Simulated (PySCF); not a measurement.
## Electronic structure of C6H5Cl3Si in real space

```yaml
atoms:
  - { symbol: Cl, position_ang: [-3.0002, -0.4652, -2.0422] }
  - { symbol: Si, position_ang: [-2.4252, -0.2791, -0.1082] }
  - { symbol: Cl, position_ang: [-2.9865, -1.9415, 0.8994] }
  - { symbol: Cl, position_ang: [-3.3570, 1.3269, 0.6954] }
  - { symbol: C, position_ang: [-0.5497, -0.0612, -0.0074] }
  - { symbol: C, position_ang: [0.2953, -1.1669, 0.0867] }
  - { symbol: C, position_ang: [1.6681, -1.0104, 0.1339] }
  - { symbol: C, position_ang: [2.2250, 0.2565, 0.0870] }
  - { symbol: C, position_ang: [1.4009, 1.3653, -0.0063] }
  - { symbol: C, position_ang: [0.0282, 1.2075, -0.0534] }
  - { symbol: H, position_ang: [-0.1289, -2.1592, 0.1269] }
  - { symbol: H, position_ang: [2.3052, -1.8792, 0.2082] }
  - { symbol: H, position_ang: [3.2972, 0.3792, 0.1240] }
  - { symbol: H, position_ang: [1.8289, 2.3562, -0.0422] }
  - { symbol: H, position_ang: [-0.6055, 2.0791, -0.1238] }
```

Geometry: GFN2-xTB.

Method: PySCF, WP04/pcSseg-1, SCF density, in a chloroform solvent model, non-relativistic.

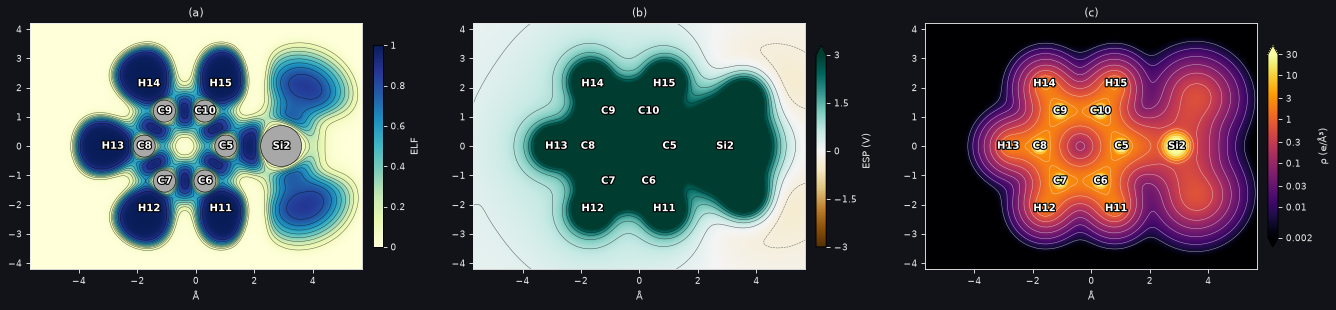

Figure 1. (a) electron localisation function; (b) molecular electrostatic potential; (c) total electron density on the plane of atoms Si2, C5 and C10. Grey discs cover the atomic cores in the ELF map.

### Describe what can be read from this map.

Atoms in the plane: Si, C and H.
C–C (1.38 Å): the density is about 2.1 e/Å³ at the midpoint; the ELF peaks at about 0.95 between the atoms, as expected for localised, covalent bonding.
C–Si (1.89 Å): the density is about 0.98 e/Å³ at the midpoint; the ELF peaks at about 0.95 between the atoms (a covalent bond).
C–H (1.08 Å): ρ at the midpoint is about 2.1 e/Å³; the ELF climbs to about 1 towards the hydrogen, as it does in any bond to H; an ordinary covalent bond to hydrogen.
The ELF also peaks beside Cl3 and Cl4, away from the bonds: lone-pair regions.
In this plane, outside the dense part of the molecule, the potential is most negative (−0.4 V) near Cl3, which lies off the plane.

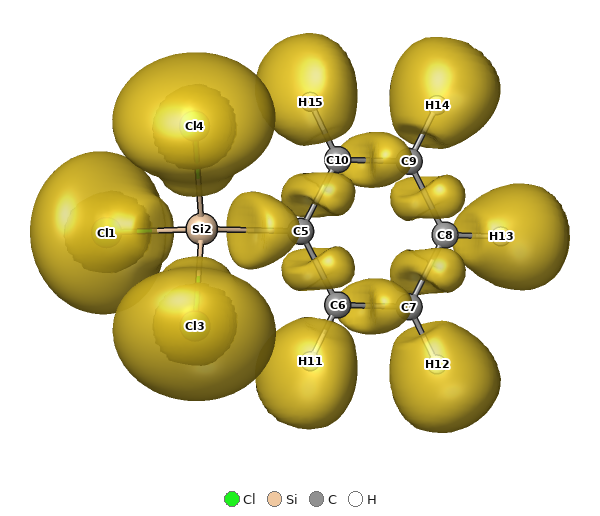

Figure 2. Isosurface of the ELF at 0.75 (yellow), seen at a tilt. Only the valence region is drawn (cores and ρ < 0.01 e/Å³ removed).

### What do the ELF domains correspond to?

At this value the surface marks out six regions between bonded C–C atoms (shared pairs), one region between bonded C–Si atoms (shared pairs), five regions around hydrogen nuclei and three regions on Cl in which the atom's valence shell and bonds are merged.

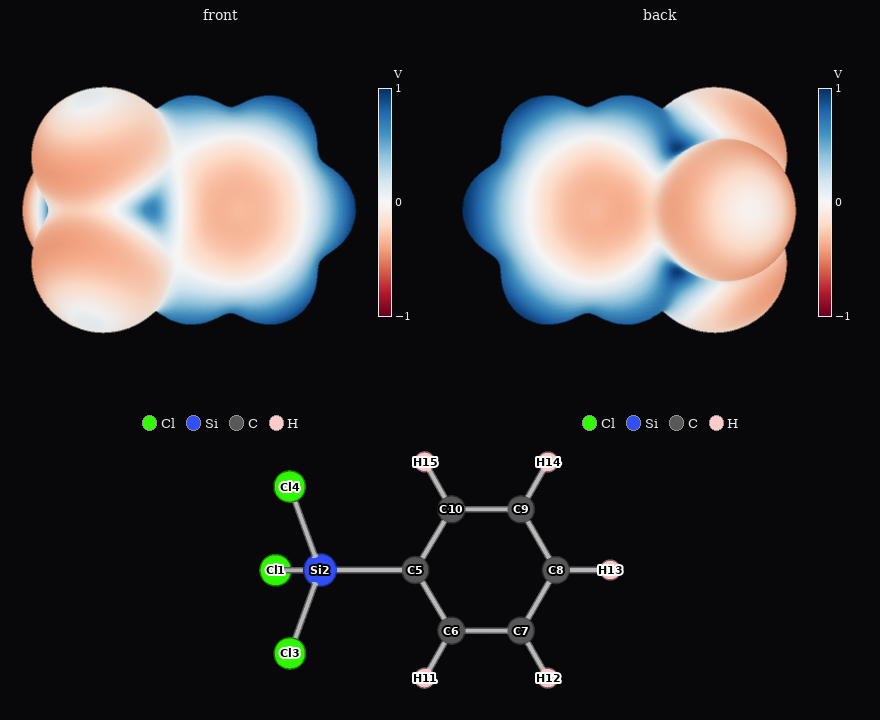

Figure 3. The molecular electrostatic potential painted on the density surface at 0.001 e/bohr³, seen from the front and from behind; red is negative and blue positive. The bare structure is drawn below in the same view.

### Which sites attract a positive test charge, and which a negative one?

A positive charge is drawn to the negative regions and a negative charge to the positive ones. The most negative region (about −0.4 V) lies over Cl1, Cl3 and Cl4, the most positive (about +1.0 V) over Si2, H12, H13 and H14.

### What dipole moment does the calculation give?

Its dipole moment is 3.12 D.

The WP04/pcSseg-1 NMR shielding run behind this (15 atoms in its input) took 65 s on one thread of Arm Neoverse V1, with a peak memory of 1.2 GiB. The host was shared with other jobs.
